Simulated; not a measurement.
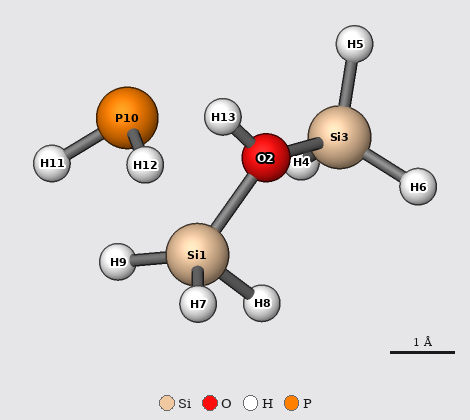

*The starting structure (ball-and-stick view, seen at a tilt; atoms are numbered from 1 in the order of the input).*

**Molecular dynamics of Si2PH9O (part 1 of 4)**

System: Si2PH9O.
Method: RKS PBE-D4/cc-pVDZ.

It belongs to a series of runs on one base structure; here: dynamics from the highest image of the converged band. Figures and captions count atoms from 1; the log counts them from 0 in places.

**The input**
```yaml
crystal:
  periodic: [false, false, false]
  atoms:
    - { symbol: Si, position_ang: [-0.011473, -0.409614, 0.063814] }
    - { symbol: O, position_ang: [-0.184087, -0.636072, 1.955827] }
    - { symbol: Si, position_ang: [-1.483598, -0.140457, 3.049926] }
    - { symbol: H, position_ang: [-2.805815, -0.511638, 2.441369] }
    - { symbol: H, position_ang: [-1.219074, -0.915463, 4.309102] }
    - { symbol: H, position_ang: [-1.369073, 1.339187, 3.2708] }
    - { symbol: H, position_ang: [1.161592, 0.270781, -0.593561] }
    - { symbol: H, position_ang: [-1.010218, 0.747417, 0.217298] }
    - { symbol: H, position_ang: [-0.765449, -1.384723, -0.801561] }
    - { symbol: P, position_ang: [1.687823, -2.481212, 0.864767] }
    - { symbol: H, position_ang: [1.323277, -2.949391, -0.444538] }
    - { symbol: H, position_ang: [2.761326, -1.632431, 0.42099] }
    - { symbol: H, position_ang: [0.442768, -1.507184, 1.954769] }
basis:
  gaussian: { orbitals: cc-pVDZ }
hamiltonian:
  xc: pbe
  dispersion: d4
md:
  timestep: 0.5
  n_steps: 200
  ensemble: nve
  temperature: 300.0
  initial_velocities: maxwell_boltzmann
  seed: 5406
```

Launch command:
```bash
dft run input.yaml --threads 4 --pin off --max-ram 5120MiB --backend cpu --events-out ev --progress --plain --runs-dir out
```

**Log**
```
Engine: dft, aarch64-unknown-linux-gnu
Functional definition: PBE
  parameter kappa = 0.804
  parameter beta = 0.06672455060314922
  exchange = pbe_x(kappa = kappa, mu = beta*pi^2/3)
  correlation = pbe_c(beta = beta)
1395 factors; their error is unknown
mean field evaluation 1: about -27217.2021 eV, gradient 4.5e1 eV
mean field evaluation 2: about -27203.9520 eV, gradient 9.6e1 eV
mean field evaluation 4: about -27221.2278 eV, gradient 5.6e0 eV
mean field evaluation 8: about -27221.3215 eV, gradient 1.2e-1 eV
mean field evaluation 16: about -27221.3216 eV, gradient 2.4e-5 eV
mean field -27221.32159632 eV, -1000.3651173904 hartree, gradient 2.4e-5 eV, S^2 0.000000; 0 other end points of the search recorded, 0 dependent functions left out
the calculation of the forces begins
reference -27221.32164019 eV, -1000.3651190023 hartree; 30, 30 occupied and 83, 83 virtual orbitals, 1395 factors
md step     0: t =     0.00 fs  T =   300.0 K  F+E_penalty+E_count = -27221.62663730 eV  E_kin = 0.426558 eV  conserved = -27221.20007931 eV  (27 SCF iters)
these checks for a lower state are left out or cut short: starts, cluster_reference, orbital_swaps, neighbouring_geometries, increment
1395 factors; their error is unknown
mean field -27221.31356565 eV, -1000.3648222686 hartree, gradient 1.7e-5 eV, S^2 0.000000; 0 other end points of the search recorded, 0 dependent functions left out
the calculation of the forces begins
reference -27221.31360951 eV, -1000.3648238806 hartree; 30, 30 occupied and 83, 83 virtual orbitals, 1395 factors
md step     1: t =     0.50 fs  T =   294.5 K  F+E_penalty+E_count = -27221.61877420 eV  E_kin = 0.418713 eV  conserved = -27221.20006165 eV  (31 SCF iters)
[... from here on the SCF iterations and repeated set-up lines of each step are left out, up to the last step ...]
md step     2: t =     1.00 fs  T =   278.7 K  F+E_penalty+E_count = -27221.59617986 eV  E_kin = 0.396322 eV  conserved = -27221.19985812 eV  (31 SCF iters)
md step     3: t =     1.50 fs  T =   255.2 K  F+E_penalty+E_count = -27221.56233882 eV  E_kin = 0.362857 eV  conserved = -27221.19948136 eV  (31 SCF iters)
md step     4: t =     2.00 fs  T =   228.1 K  F+E_penalty+E_count = -27221.52336310 eV  E_kin = 0.324358 eV  conserved = -27221.19900550 eV  (31 SCF iters)
md step     5: t =     2.50 fs  T =   202.7 K  F+E_penalty+E_count = -27221.48679353 eV  E_kin = 0.288234 eV  conserved = -27221.19855944 eV  (31 SCF iters)
md step     6: t =     3.00 fs  T =   183.8 K  F+E_penalty+E_count = -27221.45960711 eV  E_kin = 0.261323 eV  conserved = -27221.19828418 eV  (31 SCF iters)
md step     7: t =     3.50 fs  T =   174.3 K  F+E_penalty+E_count = -27221.44608700 eV  E_kin = 0.247819 eV  conserved = -27221.19826826 eV  (31 SCF iters)
md step     8: t =     4.00 fs  T =   174.4 K  F+E_penalty+E_count = -27221.44649487 eV  E_kin = 0.247992 eV  conserved = -27221.19850285 eV  (31 SCF iters)
md step     9: t =     4.50 fs  T =   181.7 K  F+E_penalty+E_count = -27221.45719503 eV  E_kin = 0.258306 eV  conserved = -27221.19888937 eV  (30 SCF iters)
md step    10: t =     5.00 fs  T =   191.9 K  F+E_penalty+E_count = -27221.47212927 eV  E_kin = 0.272838 eV  conserved = -27221.19929139 eV  (30 SCF iters)
md step    11: t =     5.50 fs  T =   200.6 K  F+E_penalty+E_count = -27221.48487904 eV  E_kin = 0.285283 eV  conserved = -27221.19959635 eV  (31 SCF iters)
md step    12: t =     6.00 fs  T =   204.4 K  F+E_penalty+E_count = -27221.49041519 eV  E_kin = 0.290666 eV  conserved = -27221.19974886 eV  (31 SCF iters)
md step    13: t =     6.50 fs  T =   201.3 K  F+E_penalty+E_count = -27221.48601942 eV  E_kin = 0.286271 eV  conserved = -27221.19974817 eV  (31 SCF iters)
md step    14: t =     7.00 fs  T =   191.1 K  F+E_penalty+E_count = -27221.47137162 eV  E_kin = 0.271745 eV  conserved = -27221.19962702 eV  (31 SCF iters)
md step    15: t =     7.50 fs  T =   174.9 K  F+E_penalty+E_count = -27221.44809954 eV  E_kin = 0.248670 eV  conserved = -27221.19942979 eV  (31 SCF iters)
md step    16: t =     8.00 fs  T =   154.7 K  F+E_penalty+E_count = -27221.41912372 eV  E_kin = 0.219928 eV  conserved = -27221.19919573 eV  (29 SCF iters)
md step    17: t =     8.50 fs  T =   133.0 K  F+E_penalty+E_count = -27221.38803425 eV  E_kin = 0.189078 eV  conserved = -27221.19895609 eV  (28 SCF iters)
md step    18: t =     9.00 fs  T =   112.4 K  F+E_penalty+E_count = -27221.35858501 eV  E_kin = 0.159852 eV  conserved = -27221.19873308 eV  (29 SCF iters)
md step    19: t =     9.50 fs  T =    95.5 K  F+E_penalty+E_count = -27221.33431271 eV  E_kin = 0.135769 eV  conserved = -27221.19854375 eV  (30 SCF iters)
md step    20: t =    10.00 fs  T =    84.3 K  F+E_penalty+E_count = -27221.31823612 eV  E_kin = 0.119833 eV  conserved = -27221.19840361 eV  (29 SCF iters)
md step    21: t =    10.50 fs  T =    80.4 K  F+E_penalty+E_count = -27221.31259358 eV  E_kin = 0.114267 eV  conserved = -27221.19832673 eV  (30 SCF iters)
md step    22: t =    11.00 fs  T =    84.6 K  F+E_penalty+E_count = -27221.31860612 eV  E_kin = 0.120280 eV  conserved = -27221.19832563 eV  (29 SCF iters)
md step    23: t =    11.50 fs  T =    97.0 K  F+E_penalty+E_count = -27221.33627862 eV  E_kin = 0.137870 eV  conserved = -27221.19840885 eV  (29 SCF iters)
md step    24: t =    12.00 fs  T =   116.5 K  F+E_penalty+E_count = -27221.36427977 eV  E_kin = 0.165703 eV  conserved = -27221.19857666 eV  (30 SCF iters)
md step    25: t =    12.50 fs  T =   141.5 K  F+E_penalty+E_count = -27221.39995916 eV  E_kin = 0.201141 eV  conserved = -27221.19881787 eV  (30 SCF iters)
md step    26: t =    13.00 fs  T =   169.1 K  F+E_penalty+E_count = -27221.43955546 eV  E_kin = 0.240450 eV  conserved = -27221.19910581 eV  (30 SCF iters)
md step    27: t =    13.50 fs  T =   196.4 K  F+E_penalty+E_count = -27221.47864350 eV  E_kin = 0.279246 eV  conserved = -27221.19939765 eV  (29 SCF iters)
md step    28: t =    14.00 fs  T =   220.3 K  F+E_penalty+E_count = -27221.51283304 eV  E_kin = 0.313197 eV  conserved = -27221.19963604 eV  (29 SCF iters)
md step    29: t =    14.50 fs  T =   238.4 K  F+E_penalty+E_count = -27221.53867900 eV  E_kin = 0.338923 eV  conserved = -27221.19975611 eV  (29 SCF iters)
md step    30: t =    15.00 fs  T =   249.6 K  F+E_penalty+E_count = -27221.55466930 eV  E_kin = 0.354965 eV  conserved = -27221.19970461 eV  (29 SCF iters)
md step    31: t =    15.50 fs  T =   255.0 K  F+E_penalty+E_count = -27221.56200948 eV  E_kin = 0.362544 eV  conserved = -27221.19946501 eV  (29 SCF iters)
md step    32: t =    16.00 fs  T =   257.2 K  F+E_penalty+E_count = -27221.56481415 eV  E_kin = 0.365729 eV  conserved = -27221.19908493 eV  (28 SCF iters)
md step    33: t =    16.50 fs  T =   260.7 K  F+E_penalty+E_count = -27221.56932352 eV  E_kin = 0.370642 eV  conserved = -27221.19868134 eV  (28 SCF iters)
md step    34: t =    17.00 fs  T =   269.8 K  F+E_penalty+E_count = -27221.58207621 eV  E_kin = 0.383662 eV  conserved = -27221.19841389 eV  (28 SCF iters)
md step    35: t =    17.50 fs  T =   287.7 K  F+E_penalty+E_count = -27221.60750881 eV  E_kin = 0.409094 eV  conserved = -27221.19841488 eV  (28 SCF iters)
md step    36: t =    18.00 fs  T =   314.6 K  F+E_penalty+E_count = -27221.64599060 eV  E_kin = 0.447269 eV  conserved = -27221.19872136 eV  (27 SCF iters)
md step    37: t =    18.50 fs  T =   347.5 K  F+E_penalty+E_count = -27221.69329435 eV  E_kin = 0.494046 eV  conserved = -27221.19924802 eV  (27 SCF iters)
md step    38: t =    19.00 fs  T =   381.2 K  F+E_penalty+E_count = -27221.74188491 eV  E_kin = 0.542064 eV  conserved = -27221.19982063 eV  (27 SCF iters, 3 dispersion substeps)
md step    39: t =    19.50 fs  T =   410.2 K  F+E_penalty+E_count = -27221.78353078 eV  E_kin = 0.583283 eV  conserved = -27221.20024772 eV  (27 SCF iters, 3 dispersion substeps)
md step    40: t =    20.00 fs  T =   430.3 K  F+E_penalty+E_count = -27221.81220668 eV  E_kin = 0.611821 eV  conserved = -27221.20038610 eV  (28 SCF iters, 3 dispersion substeps)
md step    41: t =    20.50 fs  T =   440.3 K  F+E_penalty+E_count = -27221.82625414 eV  E_kin = 0.626067 eV  conserved = -27221.20018722 eV  (27 SCF iters, 3 dispersion substeps)
md step    42: t =    21.00 fs  T =   442.6 K  F+E_penalty+E_count = -27221.82908598 eV  E_kin = 0.629367 eV  conserved = -27221.19971849 eV  (27 SCF iters, 3 dispersion substeps)
md step    43: t =    21.50 fs  T =   442.4 K  F+E_penalty+E_count = -27221.82811954 eV  E_kin = 0.628968 eV  conserved = -27221.19915176 eV  (27 SCF iters, 3 dispersion substeps)
md step    44: t =    22.00 fs  T =   445.5 K  F+E_penalty+E_count = -27221.83215139 eV  E_kin = 0.633447 eV  conserved = -27221.19870434 eV  (27 SCF iters, 3 dispersion substeps)
md step    45: t =    22.50 fs  T =   456.8 K  F+E_penalty+E_count = -27221.84809497 eV  E_kin = 0.649555 eV  conserved = -27221.19853957 eV  (27 SCF iters, 3 dispersion substeps)
md step    46: t =    23.00 fs  T =   478.1 K  F+E_penalty+E_count = -27221.87853018 eV  E_kin = 0.679842 eV  conserved = -27221.19868806 eV  (27 SCF iters, 3 dispersion substeps)
md step    47: t =    23.50 fs  T =   507.9 K  F+E_penalty+E_count = -27221.92122304 eV  E_kin = 0.722181 eV  conserved = -27221.19904224 eV  (27 SCF iters, 3 dispersion substeps)
md step    48: t =    24.00 fs  T =   542.4 K  F+E_penalty+E_count = -27221.97068211 eV  E_kin = 0.771250 eV  conserved = -27221.19943241 eV  (27 SCF iters, 3 dispersion substeps)
md step    49: t =    24.50 fs  T =   577.4 K  F+E_penalty+E_count = -27222.02067722 eV  E_kin = 0.820957 eV  conserved = -27221.19972045 eV  (27 SCF iters, 3 dispersion substeps)
md step    50: t =    25.00 fs  T =   609.4 K  F+E_penalty+E_count = -27222.06635625 eV  E_kin = 0.866505 eV  conserved = -27221.19985112 eV  (28 SCF iters, 3 dispersion substeps)
md step    51: t =    25.50 fs  T =   636.7 K  F+E_penalty+E_count = -27222.10517673 eV  E_kin = 0.905331 eV  conserved = -27221.19984540 eV  (27 SCF iters, 3 dispersion substeps)
md step    52: t =    26.00 fs  T =   658.9 K  F+E_penalty+E_count = -27222.13669228 eV  E_kin = 0.936928 eV  conserved = -27221.19976401 eV  (27 SCF iters, 3 dispersion substeps)
md step    53: t =    26.50 fs  T =   676.6 K  F+E_penalty+E_count = -27222.16170874 eV  E_kin = 0.962039 eV  conserved = -27221.19966989 eV  (27 SCF iters, 3 dispersion substeps)
md step    54: t =    27.00 fs  T =   690.5 K  F+E_penalty+E_count = -27222.18137169 eV  E_kin = 0.981768 eV  conserved = -27221.19960328 eV  (27 SCF iters, 3 dispersion substeps)
md step    55: t =    27.50 fs  T =   701.2 K  F+E_penalty+E_count = -27222.19656582 eV  E_kin = 0.996994 eV  conserved = -27221.19957175 eV  (27 SCF iters, 3 dispersion substeps)
md step    56: t =    28.00 fs  T =   709.1 K  F+E_penalty+E_count = -27222.20778548 eV  E_kin = 1.008232 eV  conserved = -27221.19955324 eV  (27 SCF iters, 3 dispersion substeps)
md step    57: t =    28.50 fs  T =   714.5 K  F+E_penalty+E_count = -27222.21545011 eV  E_kin = 1.015944 eV  conserved = -27221.19950593 eV  (28 SCF iters, 3 dispersion substeps)
md step    58: t =    29.00 fs  T =   718.2 K  F+E_penalty+E_count = -27222.22050259 eV  E_kin = 1.021115 eV  conserved = -27221.19938792 eV  (27 SCF iters, 3 dispersion substeps)
md step    59: t =    29.50 fs  T =   721.5 K  F+E_penalty+E_count = -27222.22499930 eV  E_kin = 1.025818 eV  conserved = -27221.19918135 eV  (25 SCF iters, 3 dispersion substeps)
md step    60: t =    30.00 fs  T =   726.8 K  F+E_penalty+E_count = -27222.23232641 eV  E_kin = 1.033413 eV  conserved = -27221.19891380 eV  (25 SCF iters, 3 dispersion substeps)
md step    61: t =    30.50 fs  T =   737.1 K  F+E_penalty+E_count = -27222.24672518 eV  E_kin = 1.048059 eV  conserved = -27221.19866608 eV  (25 SCF iters, 3 dispersion substeps)
md step    62: t =    31.00 fs  T =   755.0 K  F+E_penalty+E_count = -27222.27204921 eV  E_kin = 1.073500 eV  conserved = -27221.19854899 eV  (25 SCF iters, 3 dispersion substeps)
md step    63: t =    31.50 fs  T =   781.7 K  F+E_penalty+E_count = -27222.31010381 eV  E_kin = 1.111448 eV  conserved = -27221.19865574 eV  (25 SCF iters, 3 dispersion substeps)
md step    64: t =    32.00 fs  T =   816.0 K  F+E_penalty+E_count = -27222.35927828 eV  E_kin = 1.160266 eV  conserved = -27221.19901217 eV  (25 SCF iters, 3 dispersion substeps)
md step    65: t =    32.50 fs  T =   854.3 K  F+E_penalty+E_count = -27222.41420059 eV  E_kin = 1.214646 eV  conserved = -27221.19955423 eV  (25 SCF iters, 3 dispersion substeps)
md step    66: t =    33.00 fs  T =   890.8 K  F+E_penalty+E_count = -27222.46673961 eV  E_kin = 1.266594 eV  conserved = -27221.20014537 eV  (25 SCF iters, 3 dispersion substeps)
md step    67: t =    33.50 fs  T =   919.6 K  F+E_penalty+E_count = -27222.50810607 eV  E_kin = 1.307488 eV  conserved = -27221.20061813 eV  (25 SCF iters, 3 dispersion substeps)
md step    68: t =    34.00 fs  T =   935.8 K  F+E_penalty+E_count = -27222.53142710 eV  E_kin = 1.330609 eV  conserved = -27221.20081855 eV  (25 SCF iters, 3 dispersion substeps)
md step    69: t =    34.50 fs  T =   937.8 K  F+E_penalty+E_count = -27222.53408759 eV  E_kin = 1.333438 eV  conserved = -27221.20064994 eV  (25 SCF iters, 3 dispersion substeps)
md step    70: t =    35.00 fs  T =   927.7 K  F+E_penalty+E_count = -27222.51914533 eV  E_kin = 1.319027 eV  conserved = -27221.20011808 eV  (25 SCF iters, 3 dispersion substeps)
md step    71: t =    35.50 fs  T =   911.3 K  F+E_penalty+E_count = -27222.49513185 eV  E_kin = 1.295766 eV  conserved = -27221.19936591 eV  (25 SCF iters, 3 dispersion substeps)
md step    72: t =    36.00 fs  T =   896.8 K  F+E_penalty+E_count = -27222.47378420 eV  E_kin = 1.275130 eV  conserved = -27221.19865422 eV  (25 SCF iters, 3 dispersion substeps)
md step    73: t =    36.50 fs  T =   891.7 K  F+E_penalty+E_count = -27222.46608215 eV  E_kin = 1.267825 eV  conserved = -27221.19825740 eV  (25 SCF iters, 3 dispersion substeps)
md step    74: t =    37.00 fs  T =   900.1 K  F+E_penalty+E_count = -27222.47814966 eV  E_kin = 1.279830 eV  conserved = -27221.19831957 eV  (25 SCF iters, 3 dispersion substeps)
md step    75: t =    37.50 fs  T =   921.6 K  F+E_penalty+E_count = -27222.50910463 eV  E_kin = 1.310329 eV  conserved = -27221.19877548 eV  (25 SCF iters, 3 dispersion substeps)
md step    76: t =    38.00 fs  T =   951.3 K  F+E_penalty+E_count = -27222.55199362 eV  E_kin = 1.352591 eV  conserved = -27221.19940234 eV  (25 SCF iters, 3 dispersion substeps)
md step    77: t =    38.50 fs  T =   982.6 K  F+E_penalty+E_count = -27222.59706721 eV  E_kin = 1.397109 eV  conserved = -27221.19995853 eV  (25 SCF iters, 3 dispersion substeps)
md step    78: t =    39.00 fs  T =  1009.3 K  F+E_penalty+E_count = -27222.63540705 eV  E_kin = 1.435107 eV  conserved = -27221.20029974 eV  (25 SCF iters, 3 dispersion substeps)
md step    79: t =    39.50 fs  T =  1027.4 K  F+E_penalty+E_count = -27222.66120892 eV  E_kin = 1.460804 eV  conserved = -27221.20040442 eV  (25 SCF iters, 3 dispersion substeps)
md step    80: t =    40.00 fs  T =  1035.2 K  F+E_penalty+E_count = -27222.67226677 eV  E_kin = 1.471936 eV  conserved = -27221.20033070 eV  (26 SCF iters, 3 dispersion substeps)
md step    81: t =    40.50 fs  T =  1033.2 K  F+E_penalty+E_count = -27222.66921492 eV  E_kin = 1.469054 eV  conserved = -27221.20016104 eV  (25 SCF iters, 3 dispersion substeps)
md step    82: t =    41.00 fs  T =  1022.9 K  F+E_penalty+E_count = -27222.65434893 eV  E_kin = 1.454388 eV  conserved = -27221.19996081 eV  (25 SCF iters, 3 dispersion substeps)
md step    83: t =    41.50 fs  T =  1006.3 K  F+E_penalty+E_count = -27222.63064173 eV  E_kin = 1.430879 eV  conserved = -27221.19976283 eV  (25 SCF iters, 3 dispersion substeps)
md step    84: t =    42.00 fs  T =   985.8 K  F+E_penalty+E_count = -27222.60122159 eV  E_kin = 1.401653 eV  conserved = -27221.19956832 eV  (25 SCF iters, 3 dispersion substeps)
md step    85: t =    42.50 fs  T =   963.5 K  F+E_penalty+E_count = -27222.56930934 eV  E_kin = 1.369951 eV  conserved = -27221.19935803 eV  (25 SCF iters, 3 dispersion substeps)
md step    86: t =    43.00 fs  T =   942.0 K  F+E_penalty+E_count = -27222.53844753 eV  E_kin = 1.339336 eV  conserved = -27221.19911118 eV  (25 SCF iters, 3 dispersion substeps)
md step    87: t =    43.50 fs  T =   924.1 K  F+E_penalty+E_count = -27222.51275167 eV  E_kin = 1.313926 eV  conserved = -27221.19882528 eV  (25 SCF iters, 3 dispersion substeps)
md step    88: t =    44.00 fs  T =   913.1 K  F+E_penalty+E_count = -27222.49687830 eV  E_kin = 1.298345 eV  conserved = -27221.19853329 eV  (25 SCF iters, 3 dispersion substeps)
md step    89: t =    44.50 fs  T =   912.3 K  F+E_penalty+E_count = -27222.49546543 eV  E_kin = 1.297159 eV  conserved = -27221.19830678 eV  (25 SCF iters, 3 dispersion substeps)
md step    90: t =    45.00 fs  T =   924.0 K  F+E_penalty+E_count = -27222.51202192 eV  E_kin = 1.313787 eV  conserved = -27221.19823475 eV  (25 SCF iters, 3 dispersion substeps)
md step    91: t =    45.50 fs  T =   948.9 K  F+E_penalty+E_count = -27222.54758561 eV  E_kin = 1.349200 eV  conserved = -27221.19838545 eV  (25 SCF iters, 3 dispersion substeps)
md step    92: t =    46.00 fs  T =   985.3 K  F+E_penalty+E_count = -27222.59972419 eV  E_kin = 1.400955 eV  conserved = -27221.19876931 eV  (25 SCF iters, 3 dispersion substeps)
md step    93: t =    46.50 fs  T =  1029.0 K  F+E_penalty+E_count = -27222.66241982 eV  E_kin = 1.463093 eV  conserved = -27221.19932653 eV  (25 SCF iters, 3 dispersion substeps)
md step    94: t =    47.00 fs  T =  1074.0 K  F+E_penalty+E_count = -27222.72702242 eV  E_kin = 1.527078 eV  conserved = -27221.19994396 eV  (25 SCF iters, 3 dispersion substeps)
md step    95: t =    47.50 fs  T =  1113.7 K  F+E_penalty+E_count = -27222.78402917 eV  E_kin = 1.583544 eV  conserved = -27221.20048509 eV  (25 SCF iters, 3 dispersion substeps)
md step    96: t =    48.00 fs  T =  1142.5 K  F+E_penalty+E_count = -27222.82523012 eV  E_kin = 1.624412 eV  conserved = -27221.20081781 eV  (25 SCF iters, 3 dispersion substeps)
md step    97: t =    48.50 fs  T =  1156.9 K  F+E_penalty+E_count = -27222.84577630 eV  E_kin = 1.644940 eV  conserved = -27221.20083633 eV  (25 SCF iters, 3 dispersion substeps)
md step    98: t =    49.00 fs  T =  1157.1 K  F+E_penalty+E_count = -27222.84578572 eV  E_kin = 1.645294 eV  conserved = -27221.20049148 eV  (25 SCF iters, 3 dispersion substeps)
md step    99: t =    49.50 fs  T =  1147.2 K  F+E_penalty+E_count = -27222.83100443 eV  E_kin = 1.631172 eV  conserved = -27221.19983259 eV  (25 SCF iters, 3 dispersion substeps)
md step   100: t =    50.00 fs  T =  1134.3 K  F+E_penalty+E_count = -27222.81190578 eV  E_kin = 1.612867 eV  conserved = -27221.19903922 eV  (25 SCF iters, 3 dispersion substeps)
md step   101: t =    50.50 fs  T =  1127.0 K  F+E_penalty+E_count = -27222.80085097 eV  E_kin = 1.602464 eV  conserved = -27221.19838672 eV  (26 SCF iters, 3 dispersion substeps)
md step   102: t =    51.00 fs  T =  1132.2 K  F+E_penalty+E_count = -27222.80790084 eV  E_kin = 1.609775 eV  conserved = -27221.19812591 eV  (25 SCF iters, 3 dispersion substeps)
```

The PBE-D4/cc-pVDZ dynamics run behind this (13 atoms in its input) took 3.7 min (wall time) on 4 threads of Arm Neoverse V2, with a peak memory of 0.18 GiB. The host was shared with other jobs. The program was a development build.
